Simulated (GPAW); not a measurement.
# STM contrast on TiGe2N4 monolayer

Wanted: filled- and empty-state images of TiGe2N4 monolayer, with its work function.

Calculated with GPAW 26.7.0; GPAW, PAW setups; layer in a repeated cell with vacuum, relaxation of atoms and in-plane cell, in the first sound run; inputs show where later runs differ.

**1. The structure**

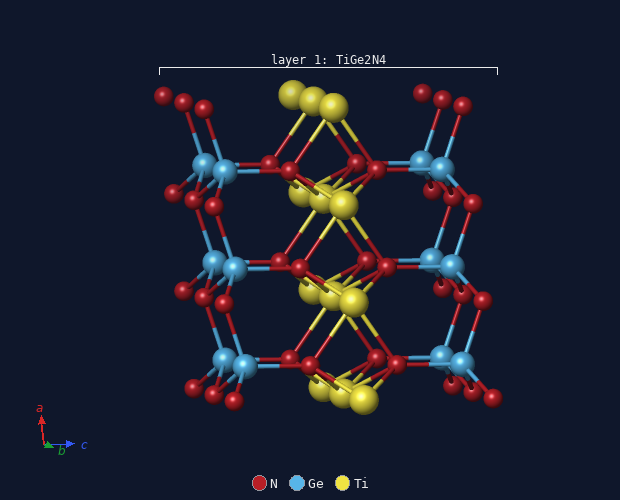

The starting structure, seen from the side, with the c axis across the page (nitrogen red, germanium blue, titanium yellow). 3×2×1 cells are drawn. Bonds to atoms that aren't drawn are left out. Some periodic images of atoms are drawn too.

The cell holds 7 atoms: 4 N, 2 Ge and 1 Ti. Cell: a = 3.020 Å, b = 3.020 Å, c = 25.302 Å, α = 90.0°, β = 90.0°, γ = 120.0°. Vacuum lies along c.

**2. Relaxing the atoms**

The atoms are relaxed first, since the surface dipole, and with it the work function, follows the positions of the outer layers.

The input, run.py:

```python
import json
import numpy as np
from ase import Atoms
from ase.filters import FrechetCellFilter
from ase.optimize import BFGS
from gpaw import GPAW, PW

slab = Atoms(
    ['N', 'Ge', 'N', 'Ti', 'N', 'Ge', 'N'],
    positions=[
        [0.00000, 0.00000, 9.00000],
        [-0.00000, 1.74360, 9.58776],
        [-0.00000, 1.74360, 11.42776],
        [0.00000, 0.00000, 12.65119],
        [-0.00000, 1.74360, 13.87461],
        [-0.00000, 1.74360, 15.71461],
        [0.00000, 0.00000, 16.30238]],
    cell=[[3.02, 0.0, 0.0], [-1.51, 2.6154, 0.0], [0.0, 0.0, 25.3024]],
    pbc=[True, True, True])

slab.calc = GPAW(mode=PW(600), xc='PBE', kpts={'size': (12, 12, 1), 'gamma': True},
                 occupations={'name': 'fermi-dirac', 'width': 0.05}, nbands='200%',
                 convergence={'density': 1e-05}, maxiter=200,
                 symmetry={'tolerance': 1e-3}, txt='slab.txt')
result = {}
# The in-plane cell is free; stress needs a cell that repeats along all three vectors
path = []
opt = BFGS(FrechetCellFilter(slab, mask=[1, 1, 0, 0, 0, 1]), maxstep=0.2)
opt.attach(lambda: path.append((slab.get_potential_energy(), slab.positions.tolist(), slab.get_forces().tolist())))
result['relaxed'] = bool(opt.run(fmax=0.02, steps=45))
result['path'] = path
result['cell'] = slab.cell.tolist()
print('in-plane lattice', slab.cell.cellpar().round(4)[[0, 1, 5]])
energy = slab.get_potential_energy()
fermi = slab.calc.get_fermi_level()
v = slab.calc.get_electrostatic_potential().mean((0, 1)) - fermi
n = slab.calc.get_pseudo_density().mean((0, 1))
L = slab.cell[2, 2]
z = np.arange(len(v)) * L / len(v)
low, high = slab.positions[:, 2].min(), slab.positions[:, 2].max()
below, above = np.interp([low - 6.8, high + 6.8], z, v)
slopes = [np.interp(x, z, np.gradient(v, z)) for x in (low - 6.8, high + 6.8)]
eps = np.array([[slab.calc.get_eigenvalues(k, s) for k in range(len(slab.calc.get_ibz_k_points()))]
                for s in range(slab.calc.get_number_of_spins())]) - fermi
top, bottom = eps[eps < 0].max(), eps[eps > 0].min()
dipole = slab.get_dipole_moment()[2]
print(f'energy {energy:.4f} eV, Fermi level {fermi:.4f} eV, dipole {dipole:.5f} e A')
print(f'potential 6.8 A off the faces, from the Fermi level: lower {below:.4f} eV, upper {above:.4f} eV')
print(f'slope of the potential there: lower {slopes[0]:.5f}, upper {slopes[1]:.5f} eV/A')
print(f'nearest levels on the mesh: {top:.4f} and {bottom:.4f} eV')
print('magnetic moment', round(slab.get_magnetic_moment(), 3))
result.update(energy=energy, fermi=fermi, dipole=dipole, below=below, above=above, slopes=slopes, edges=[top, bottom],
              z=z.tolist(), v=v.tolist(), n=n.tolist(), positions=slab.positions.tolist(),
              forces=slab.get_forces(apply_constraint=False).tolist(), moments=slab.get_magnetic_moments().tolist())
json.dump(result, open('result.json', 'w'))
```

Started as:

```console
$ OMP_NUM_THREADS=1 OPENBLAS_NUM_THREADS=1 python run.py
```

Output:

```text
Step          Energy          fmax
BFGS:    0      -50.977288        2.311231
BFGS:    1      -51.105009        0.984015
BFGS:    2      -51.170780        0.364960
BFGS:    3      -51.178474        0.136766
BFGS:    4      -51.180063        0.048503
BFGS:    5      -51.179615        0.028175
BFGS:    6      -51.179654        0.037443
BFGS:    7      -51.178832        0.037321
BFGS:    8      -51.177903        0.030419
BFGS:    9      -51.177319        0.010981
in-plane lattice [  3.0221   3.0221 120.    ]
energy -51.1773 eV, Fermi level -0.7777 eV, dipole 0.00107 e A
potential 6.8 A off the faces, from the Fermi level: lower 6.3965 eV, upper 6.3984 eV
slope of the potential there: lower -0.00093, upper 0.00001 eV/A
nearest levels on the mesh: -0.6513 and 0.6951 eV
magnetic moment 0.0
```

It took 11 min on 1 thread of Intel Xeon Platinum 8488C (Sapphire Rapids), shared host; peak memory 0.48 GiB.

Numbers from this step:

- dipole along the normal: 0.001068 e·Å
- levels nearest the Fermi level on the mesh: -0.6513, 0.6951 eV from the Fermi level

The electrostatic potential energy of an electron (without an applied field's), less the Fermi level, planar mean oscillates, so the rows of the table below give means over windows of 1.14 Å about each position, cut where the curve ends. Its maxima inside the range that stand out by 2 % of the span (Å: eV): 10.8: 1.32, 11.9: -6.57, 13.4: -6.57, 14.5: 1.32. Its minima: 9.6: -22.1, 11.5: -11.2, 12.7: -19.0, 13.8: -11.2, 15.7: -22.1.

The electrostatic potential energy of an electron (without an applied field's), less the Fermi level, planar mean by z; means over each step:

| z (Å) | electrostatic potential energy of an electron (without an applied field's), less the Fermi level, planar mean (eV) |
| --- | --- |
| 0.57 | 6.40 |
| 1.71 | 6.40 |
| 2.85 | 6.40 |
| 3.99 | 6.39 |
| 5.13 | 6.39 |
| 6.27 | 6.38 |
| 7.41 | 6.04 |
| 8.55 | -5.21 |
| 9.69 | -16.7 |
| 10.83 | -1.64 |
| 11.97 | -10.4 |
| 13.11 | -12.0 |
| 14.25 | -3.19 |
| 15.39 | -13.4 |
| 16.53 | -9.87 |
| 17.67 | 5.66 |
| 18.81 | 6.38 |
| 19.95 | 6.40 |
| 21.09 | 6.40 |
| 22.23 | 6.40 |
| 23.37 | 6.40 |
| 24.51 | 6.40 |

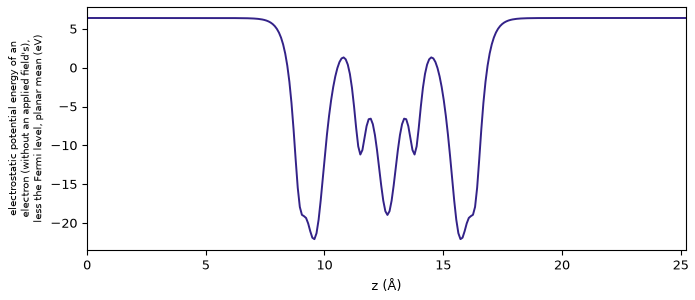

Electrostatic potential energy of an electron (without an applied field's), less the Fermi level, planar mean against z.

The pseudo valence density, planar mean oscillates, so the rows of the table below give means over windows of 2 Å about each position, cut where the curve ends. Its maxima inside the range that stand out by 2 % of the span (Å: e/Å³): 9.1: 0.855, 10.0: 0.316, 11.6: 0.716, 12.7: 1.52, 13.7: 0.716, 15.3: 0.316, 16.2: 0.855. Its minima: 9.7: 0.152, 10.5: 0.212, 11.9: 0.647, 13.4: 0.647, 14.8: 0.212, 15.6: 0.152.

Table of pseudo valence density, planar mean by z; means over each step:

| z (Å) | pseudo valence density, planar mean (e/Å³) |
| --- | --- |
| 4 | 0 |
| 6 | 4.9e-4 |
| 8 | 0.242 |
| 10 | 0.361 |
| 12 | 0.888 |
| 14 | 0.525 |
| 16 | 0.473 |
| 18 | 0.0389 |
| 20 | 5.2e-5 |

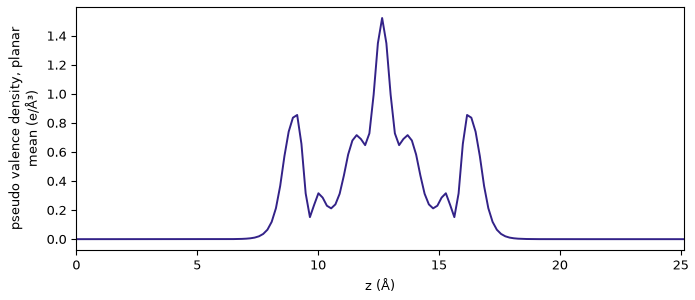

Pseudo valence density, planar mean, plotted against z.

The relaxation lowered the energy of the cell by 0.200 eV (energies extrapolated to zero smearing; the optimiser's log prints free energies). The largest force left on a free atom is 0.011 eV/Å.

**3. Plane waves, PBE**

With the geometry fixed, the planar mean of the potential gives the vacuum level on each side.

This step: GPAW, PAW setups; slab in vacuum (GPAW 26.7.0).

The cell differs from the one that the last finished run ended in (c 25.302 → 25.407 Å).

The input, run.py:

```python
import json
import numpy as np
from ase import Atoms
from ase.dft.stm import STM
from gpaw import GPAW, PW

slab = Atoms(
    ['N', 'Ge', 'N', 'Ti', 'N', 'Ge', 'N'],
    positions=[
        [0.00000, -0.00000, 9.00000],
        [0.00000, 1.74483, 9.65436],
        [0.00000, 1.74483, 11.54687],
        [0.00000, 0.00000, 12.70335],
        [0.00000, 1.74483, 13.85982],
        [0.00000, 1.74483, 15.75232],
        [0.00000, 0.00000, 16.40670]],
    cell=[[3.02213, -0.0, 0.0], [-1.51106, 2.61724, 0.0], [0.0, 0.0, 25.4067]],
    pbc=[True, True, False])

slab.calc = GPAW(mode=PW(500), xc='PBE', kpts={'size': (12, 12, 1), 'gamma': True},
                 occupations={'name': 'fermi-dirac', 'width': 0.05}, nbands='200%',
                 convergence={'density': 1e-05}, maxiter=200,
                 poissonsolver={'dipolelayer': 'xy'},
                 symmetry={'tolerance': 1e-3}, txt='slab.txt')
result = {}
energy = slab.get_potential_energy()
fermi = slab.calc.get_fermi_level()
v = slab.calc.get_electrostatic_potential().mean((0, 1)) - fermi
n = slab.calc.get_pseudo_density().mean((0, 1))
L = slab.cell[2, 2]
z = np.arange(len(v)) * L / len(v)
low, high = slab.positions[:, 2].min(), slab.positions[:, 2].max()
below, above = np.interp([low - 6.8, high + 6.8], z, v)
slopes = [np.interp(x, z, np.gradient(v, z)) for x in (low - 6.8, high + 6.8)]
eps = np.array([[slab.calc.get_eigenvalues(k, s) for k in range(len(slab.calc.get_ibz_k_points()))]
                for s in range(slab.calc.get_number_of_spins())]) - fermi
top, bottom = eps[eps < 0].max(), eps[eps > 0].min()
dipole = slab.get_dipole_moment()[2]
print(f'energy {energy:.4f} eV, Fermi level {fermi:.4f} eV, dipole {dipole:.5f} e A')
print(f'potential 6.8 A off the faces, from the Fermi level: lower {below:.4f} eV, upper {above:.4f} eV')
print(f'slope of the potential there: lower {slopes[0]:.5f}, upper {slopes[1]:.5f} eV/A')
print(f'nearest levels on the mesh: {top:.4f} and {bottom:.4f} eV')
print('magnetic moment', round(slab.get_magnetic_moment(), 3))
result.update(energy=energy, fermi=fermi, dipole=dipole, below=below, above=above, slopes=slopes, edges=[top, bottom],
              z=z.tolist(), v=v.tolist(), n=n.tolist(), positions=slab.positions.tolist(),
              forces=slab.get_forces(apply_constraint=False).tolist(), moments=slab.get_magnetic_moments().tolist())

# Images need the states of the whole zone, up to time reversal
slab.calc = slab.calc.fixed_density(symmetry={'point_group': False}, txt='states.txt', nbands='260%',
                                    convergence={'bands': 'CBM+0.8'})
stm = STM(slab)
result['stm'] = []
for bias in [-0.5, 0.5]:
    height = high + 3.5
    current = stm.get_averaged_current(bias, height)
    x, y, h = stm.scan(bias, current)
    i, f = divmod(height / L * stm.ldos.shape[2], 1)
    I = abs((1 - f) * stm.ldos[:, :, int(i)] + f * stm.ldos[:, :, int(i) + 1])
    print(f'bias {bias} V: mean current at 3.5 A {current:.4e}, corrugation {np.ptp(h):.4f} A')
    result['stm'].append(dict(bias=bias, current=current, h=(h - high).tolist(), I=I.tolist()))
json.dump(result, open('result.json', 'w'))
```

Output:

```text
energy -49.5137 eV, Fermi level -0.7772 eV, dipole 0.00142 e A
potential 6.8 A off the faces, from the Fermi level: lower 6.3732 eV, upper 6.3773 eV
slope of the potential there: lower -0.00112, upper 0.00112 eV/A
nearest levels on the mesh: -0.6484 and 0.6941 eV
magnetic moment 0.0
bias -0.5 V: mean current at 3.5 A 0.0000e+00, corrugation 0.0000 A
bias 0.5 V: mean current at 3.5 A 0.0000e+00, corrugation 0.0000 A
```

Run time: 3.3 min. Hardware: 1 thread; peak memory 0.76 GiB.

This step gave:

```yaml
dipole_along_the_normal: 0.001416 e·Å
levels_nearest_the_fermi_level_on_the_mesh: -0.6484, 0.6941 eV from the Fermi level
upper_work_function: 6.377 eV
lower_work_function: 6.373 eV
upper_ionisation_energy: 7.026 eV
```

The electrostatic potential energy of an electron (without an applied field's), less the Fermi level, planar mean oscillates, so the rows of the table below give means over windows of 1.13 Å about each position, cut where the curve ends. Its maxima inside the range that stand out by 2 % of the span (Å: eV): 10.8: 1.30, 12.0: -6.53, 13.5: -6.53, 14.6: 1.30. Its minima: 9.6: -22.1, 11.6: -11.2, 12.7: -19.0, 13.8: -11.2, 15.8: -22.1.

Electrostatic potential energy of an electron (without an applied field's), less the Fermi level, planar mean against z; means over each step:

| z (Å) | electrostatic potential energy of an electron (without an applied field's), less the Fermi level, planar mean (eV) |
| --- | --- |
| 0.56 | 6.37 |
| 1.69 | 6.37 |
| 2.82 | 6.37 |
| 3.95 | 6.37 |
| 5.08 | 6.37 |
| 6.21 | 6.36 |
| 7.34 | 6.13 |
| 8.47 | -2.52 |
| 9.60 | -18.3 |
| 10.73 | -1.46 |
| 11.86 | -9.13 |
| 12.99 | -13.2 |
| 14.12 | -4.59 |
| 15.25 | -9.88 |
| 16.38 | -14.0 |
| 17.52 | 4.91 |
| 18.64 | 6.33 |
| 19.77 | 6.37 |
| 20.90 | 6.37 |
| 22.04 | 6.38 |
| 23.16 | 6.38 |
| 24.29 | 6.38 |

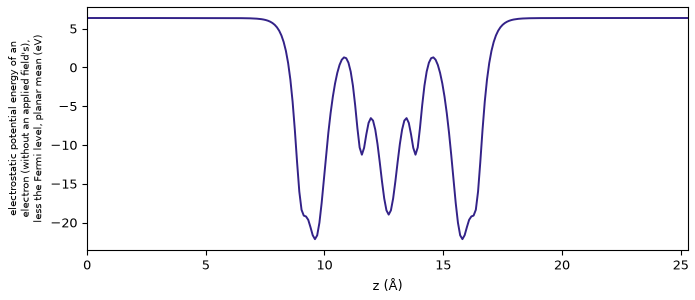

Electrostatic potential energy of an electron (without an applied field's), less the Fermi level, planar mean against z.

The pseudo valence density, planar mean oscillates, so the rows of the table below give means over windows of 2 Å about each position, cut where the curve ends. Its maxima inside the range that stand out by 2 % of the span (Å: e/Å³): 9.0: 0.841, 10.2: 0.310, 11.7: 0.714, 12.8: 1.47, 13.7: 0.714, 15.2: 0.310, 16.4: 0.841. Its minima: 9.8: 0.168, 10.5: 0.213, 12.0: 0.652, 13.4: 0.652, 14.9: 0.213, 15.6: 0.168.

Pseudo valence density, planar mean against z; means over each step:

| z (Å) | pseudo valence density, planar mean (e/Å³) |
| --- | --- |
| 4 | 2.0e-6 |
| 6 | 4.3e-4 |
| 8 | 0.221 |
| 10 | 0.373 |
| 12 | 0.868 |
| 14 | 0.547 |
| 16 | 0.472 |
| 18 | 0.0467 |
| 20 | 6.3e-5 |

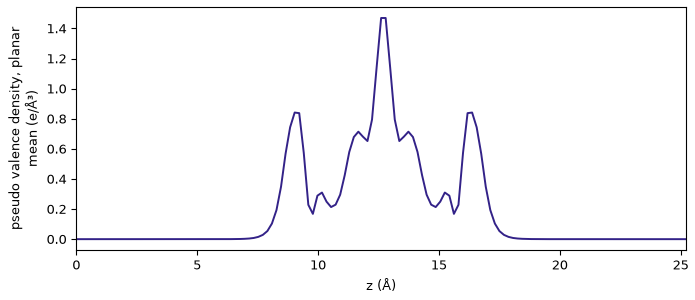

Pseudo valence density, planar mean against z.

The layer is gapped, so the Fermi level lies somewhere inside the gap, set by smearing and numerics, and these work functions are no property of the material; the band edges below the vacuum level are. The potential is flat to 0.001 eV/Å where it is read, so the vacuum is wide enough. At -0.5 and 0.5 V the search found no usable constant-current contour near the set height, since the window lies inside the gap and carries no current, so the printed corrugation is no image; it is left out.

**4. Results**

```yaml
work_function_both_faces_fermi_level_placed_in_the_gap_by_the_smearing: 6.38 eV
ionisation_energy_from_the_upper_face_highest_filled_level_on_the_mesh: 7.03 eV
electron_affinity_from_the_upper_face_lowest_empty_kohn_sham_level_on_the_mesh: 5.68 eV
dipole_along_the_normal: 0.0014 e Å, near the numerical noise
```

What this shows: With plane waves and PBE the ionisation energy from the upper face is 7.03 eV and the Kohn-Sham electron affinity 5.68 eV. The levels nearest the Fermi level on the mesh lie 1.34 eV apart, so the slab is gapped there: the smearing puts the Fermi level inside the gap, and from either face the ionisation energy is the work function plus 0.65 eV. Both are Kohn-Sham levels on the mesh, and semilocal gaps are too small, so the affinity tends to come out too large and the ionisation energy too small. The small printed dipole stands for a step of -32 meV from the lower to the upper face, and the probes find 4.1 meV; values this small are near the numerical noise of both. The layer's cell and atoms come from the relaxation; spin-orbit coupling and temperature are left out.

[Logs are printed without paths, hosts, clocks, repeated set-up lines and the standing remarks that a program may print on its own settings, such as how far it seeks lower states.]

[Hosts, paths, dates, database ids (printed as entryN), source tags and the programs' standing remarks are cut or masked in the printed files.]
